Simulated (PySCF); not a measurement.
## Run report: C$_{2}$HN, single-point calculation

- system: C$_{2}$HN, SMILES C#C[N]
- method: CCSDT(Q)/STO-6G, RHF (PySCF 2.14.0)

The geometry is that of the parent species in another charge or spin state. The geometry comes from this level: GFN2-xTB.

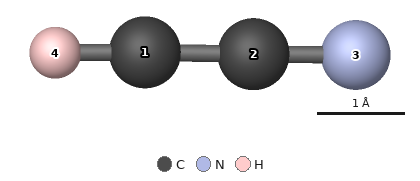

The structure as given in the input (ball-and-stick view, seen on its broad side; atoms are numbered from 1 in the order of the input). Bond lengths as drawn: C–C 1.27 Å, C–H 1.05 Å and C–N 1.20 Å.

Input file (run.py)
```python
from pyscf import gto, cc

mol = gto.Mole()
mol.atom = '''
C     -0.747311     0.898829    -0.499360
C      0.672856    -0.792986     0.445692
N      2.027771    -2.381168     1.321750
H     -1.953315     2.275325    -1.268101
'''
mol.basis = 'sto-6g'
mol.max_memory = 1860
mol.verbose = 4
mol.unit = 'bohr'
mol.build()

mf = mol.RHF()
mf.conv_tol = 1e-10
mf.kernel()
if not mf.converged:
    mf = mf.newton().run(mf.mo_coeff, mf.mo_occ)

mycc = cc.CCSDT(mf, frozen=3)
mycc.kernel()
e_bracket, e_q = mycc.ccsdt_q()
e_tot = mycc.e_tot + e_q
print(f'total energy: {e_tot:.8f} hartree')
```

Machine: 1 thread of Arm Neoverse V2, 24 GiB of memory available, shared host.

Command:
```bash
OMP_NUM_THREADS=1 python run.py
```

Log
```
PySCF version 2.14.0

[INPUT] num. atoms = 4
[INPUT] num. electrons = 20
[INPUT] charge = 0
[INPUT] spin (= nelec alpha-beta = 2S) = 0
[INPUT] symmetry False subgroup None
[INPUT] Mole.unit = bohr
[INPUT] Symbol           X                Y                Z      unit          X                Y                Z       unit  Magmom
[INPUT]  1 C     -0.395459950670   0.475639823314  -0.264249932045 AA   -0.747311000000   0.898829000000  -0.499360000000 Bohr   0.0
[INPUT]  2 C      0.356060061431  -0.419630119779   0.235850049489 AA    0.672856000000  -0.792986000000   0.445692000000 Bohr   0.0
[INPUT]  3 N      1.073050202164  -1.260059840972   0.699439978534 AA    2.027771000000  -2.381168000000   1.321750000000 Bohr   0.0
[INPUT]  4 H     -1.033649783748   1.204050137437  -0.671050150345 AA   -1.953315000000   2.275325000000  -1.268101000000 Bohr   0.0

nuclear repulsion = 47.9786165355686
number of shells = 10
number of NR pGTOs = 96
number of NR cGTOs = 16
basis = sto-6g
ecp = {}

******** <class 'pyscf.scf.hf.RHF'> ********
method = RHF
initial guess = minao
damping factor = 0
level_shift factor = 0
DIIS = <class 'pyscf.scf.diis.CDIIS'>
diis_start_cycle = 1
diis_space = 8
diis_damp = 0
SCF conv_tol = 1e-10
SCF conv_tol_grad = None
SCF max_cycles = 50
direct_scf = True
direct_scf_tol = 1e-13
Set gradient conv threshold to 1e-05
Initial guess from minao.
init E= -130.789393811271

WARN: HOMO -0.0763612185363308 == LUMO -0.0763245036244667

cycle= 1 E= -130.046365828112  delta_E= 0.743  |g|= 0.562  |ddm|= 3.18
  HOMO = -0.220098590879964  LUMO = 0.0663939227924792  gap/eV = 7.79586
cycle= 2 E= -130.084812113407  delta_E= -0.0384  |g|= 0.52  |ddm|= 1.19
  HOMO = -0.258204738891777  LUMO = 0.102793604496845  gap/eV = 9.82327
cycle= 3 E= -130.168647031674  delta_E= -0.0838  |g|= 0.0691  |ddm|= 0.616
  HOMO = -0.277090257512889  LUMO = 0.116376412921719  gap/eV = 10.70677
cycle= 4 E= -130.173018081924  delta_E= -0.00437  |g|= 0.0194  |ddm|= 0.189
  HOMO = -0.276434102749376  LUMO = 0.119976594953123  gap/eV = 10.78688
cycle= 5 E= -130.173404470127  delta_E= -0.000386  |g|= 0.00773  |ddm|= 0.0513
  HOMO = -0.277536706133017  LUMO = 0.120722159591707  gap/eV = 10.83718
cycle= 6 E= -130.173473437831  delta_E= -6.9e-05  |g|= 0.00332  |ddm|= 0.0233
  HOMO = -0.277931595727932  LUMO = 0.12083544361196  gap/eV = 10.85100
cycle= 7 E= -130.17349004123  delta_E= -1.66e-05  |g|= 0.00159  |ddm|= 0.0119
  HOMO = -0.277846559998071  LUMO = 0.120801480995782  gap/eV = 10.84777
cycle= 8 E= -130.173496356628  delta_E= -6.32e-06  |g|= 0.000197  |ddm|= 0.0122
  HOMO = -0.277817838733381  LUMO = 0.120795997474097  gap/eV = 10.84683
cycle= 9 E= -130.173496390745  delta_E= -3.41e-08  |g|= 5.81e-05  |ddm|= 0.000585
  HOMO = -0.277821962088025  LUMO = 0.120795512715241  gap/eV = 10.84693
cycle= 10 E= -130.173496392245  delta_E= -1.5e-09  |g|= 7.17e-06  |ddm|= 0.000171
  HOMO = -0.27781953128062  LUMO = 0.120793916990506  gap/eV = 10.84682
cycle= 11 E= -130.173496392313  delta_E= -6.81e-11  |g|= 2.56e-06  |ddm|= 3.44e-05
  HOMO = -0.277819605526826  LUMO = 0.120794119901415  gap/eV = 10.84683
Extra cycle  E= -130.173496392325  delta_E= -1.24e-11  |g|= 2.39e-06  |ddm|= 7.7e-06
converged SCF energy = -130.173496392325

******** <class 'pyscf.cc.rccsdt.RCCSDT'> ********
RCCSDT nocc = 7, nmo = 13
Allocating only the i<=j<=k part of the T3 amplitude in memory
frozen orbitals 3
max_cycle = 50
conv_tol = 1e-07
conv_tol_normt = 1e-06
diis with the T3 amplitude
diis_space = 6
diis_start_cycle = 0
diis_start_energy_diff = 1e+09
einsum_backend: numpy
_make_eris_incore_RCCSDT
blksize  7    blksize_oovv  4    blksize_oooo  4    blksize_vvvv  1

WARN: A large `blksize` is being used, which may cause large memory consumption
      for storing contraction intermediates. If memory is sufficient, consider using
      `pyscf.cc.rccsdt_highm.RCCSDT` instead.

Approximate memory usage estimate
    T3 memory                 142 KB
    R3 memory                 142 KB
    Symmetrized T3 memory    94.5 KB
    ERIs memory               223 KB
    T1-ERIs memory            223 KB
    Intermediates memory      223 KB
    Block workspace           297 KB
    T3 einsum buffer          297 KB
Init t2, MP2 energy = -130.340433160715  E_corr(MP2) -0.166936768389
Init E_corr(RCCSDT) = -0.16693676838938
cycle =  1  E_corr(RCCSDT) = -0.177495620376  dE = -1.055885198632e-02  norm(d tamps) = 8.42186556e-02
cycle =  2  E_corr(RCCSDT) = -0.194361191082  dE = -1.686557070656e-02  norm(d tamps) = 4.85001859e-02
cycle =  3  E_corr(RCCSDT) = -0.199825222287  dE = -5.464031204613e-03  norm(d tamps) = 2.93964652e-02
cycle =  4  E_corr(RCCSDT) = -0.205884215727  dE = -6.058993440477e-03  norm(d tamps) = 2.28306522e-02
cycle =  5  E_corr(RCCSDT) = -0.206811612618  dE = -9.273968904108e-04  norm(d tamps) = 1.79127306e-02
cycle =  6  E_corr(RCCSDT) = -0.207453002212  dE = -6.413895938603e-04  norm(d tamps) = 1.71888066e-02
cycle =  7  E_corr(RCCSDT) = -0.207939230211  dE = -4.862279988893e-04  norm(d tamps) = 1.65943884e-02
cycle =  8  E_corr(RCCSDT) = -0.211051076465  dE = -3.111846254584e-03  norm(d tamps) = 1.63053136e-02
cycle =  9  E_corr(RCCSDT) = -0.217548335477  dE = -6.497259012379e-03  norm(d tamps) = 1.46753288e-02
cycle = 10  E_corr(RCCSDT) = -0.218556696411  dE = -1.008360933705e-03  norm(d tamps) = 7.36067996e-03
cycle = 11  E_corr(RCCSDT) = -0.219939594205  dE = -1.382897793983e-03  norm(d tamps) = 4.44393105e-03
cycle = 12  E_corr(RCCSDT) = -0.220248483292  dE = -3.088890870740e-04  norm(d tamps) = 2.03473597e-03
cycle = 13  E_corr(RCCSDT) = -0.220240561501  dE =  7.921791453064e-06  norm(d tamps) = 9.51908262e-04
cycle = 14  E_corr(RCCSDT) = -0.220240158104  dE =  4.033971209572e-07  norm(d tamps) = 5.19829753e-04
cycle = 15  E_corr(RCCSDT) = -0.220271641228  dE = -3.148312451143e-05  norm(d tamps) = 2.59252157e-04
cycle = 16  E_corr(RCCSDT) = -0.220282924193  dE = -1.128296503572e-05  norm(d tamps) = 1.13754931e-04
cycle = 17  E_corr(RCCSDT) = -0.220294115401  dE = -1.119120768739e-05  norm(d tamps) = 5.74268261e-05
cycle = 18  E_corr(RCCSDT) = -0.220296088819  dE = -1.973418258749e-06  norm(d tamps) = 2.01867562e-05
cycle = 19  E_corr(RCCSDT) = -0.220297492763  dE = -1.403943531181e-06  norm(d tamps) = 1.16722652e-05
cycle = 20  E_corr(RCCSDT) = -0.220298472033  dE = -9.792698891786e-07  norm(d tamps) = 7.24210515e-06
cycle = 21  E_corr(RCCSDT) = -0.220298353971  dE =  1.180613104224e-07  norm(d tamps) = 4.81797795e-06
cycle = 22  E_corr(RCCSDT) = -0.220298174954  dE =  1.790173004279e-07  norm(d tamps) = 3.54308257e-06
cycle = 23  E_corr(RCCSDT) = -0.220297933918  dE =  2.410356623184e-07  norm(d tamps) = 2.74653931e-06
cycle = 24  E_corr(RCCSDT) = -0.220297551419  dE =  3.824992315382e-07  norm(d tamps) = 1.70484323e-06
cycle = 25  E_corr(RCCSDT) = -0.220297455715  dE =  9.570380746227e-08  norm(d tamps) = 8.93401299e-07
```

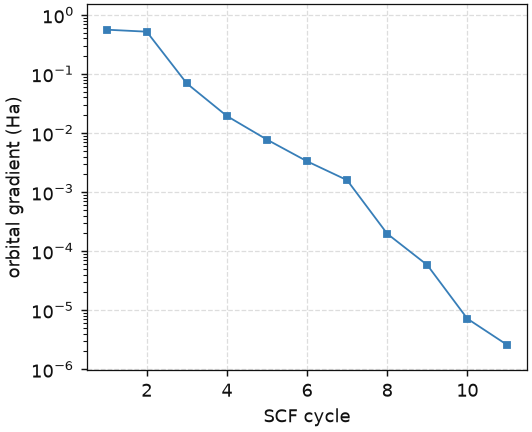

Convergence of the self-consistent field: orbital gradient against the SCF cycle. The residual falls at every step.

```
RCCSDT converged
E(RCCSDT) = -130.3937938480408   E_corr = -0.2202974557152675
E_corr(same-spin) = -0.0413831200493022
E_corr(oppo-spin) = -0.178914335665965
_make_eris_incore_RCCSDT
[Q] correction =  1.365811232594e-04    (Q) correction = -1.663226595055e-03
total energy: -130.39545707 hartree
```

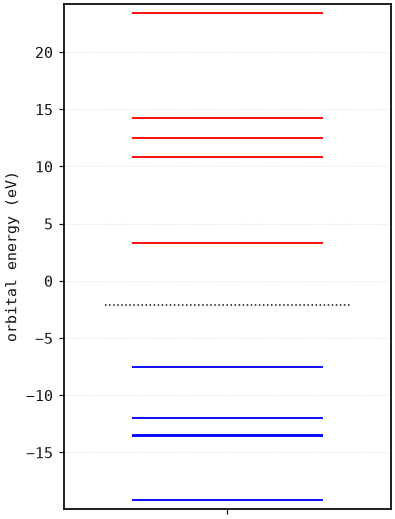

Orbital energies near the frontier (SCF reference); the dotted line parts filled from empty levels, and levels within 0.02 eV of each other stand side by side. Highest filled −7.56 eV, lowest empty 3.29 eV, 10.85 eV apart.

Summary

- outcome: converged
- total energy: −130.395457 hartree
- SCF energy: −130.173496 hartree
- correlation energy: −0.221961 hartree
- basis functions: 16
- T1 diagnostic: 0.031
- HOMO of the SCF reference: −7.56 eV
- LUMO of the SCF reference: 3.29 eV
- wall time: 1.7 s
- peak memory: 0.12 GiB

Notes

The record of the run, not the program, notes: large T1 diagnostic.
